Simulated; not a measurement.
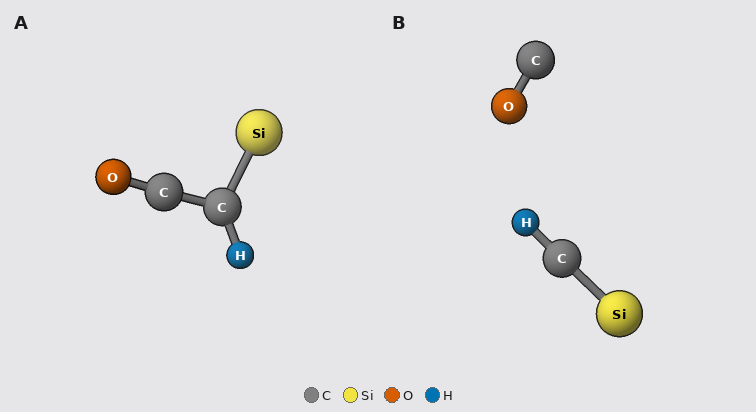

2 stationary structures of one formula. The species is neutral and a spin doublet. Geometries: PBE-D4/def2-SVP. Electronic energies: PBE-D4/def2-SVP, without zero-point energy. No frequency run is at hand to confirm each as a minimum.

> Which is lowest in energy, and by how much?

A is lowest (Cs); B lies 254.4 kJ/mol above it.

Run times: of two timed runs behind this (inputs of 5 atoms), the shorter took 9 s of wall time and the longer 3 min, on 2 threads of AMD EPYC 7R43. The hosts were shared with other jobs. The program was a development build.
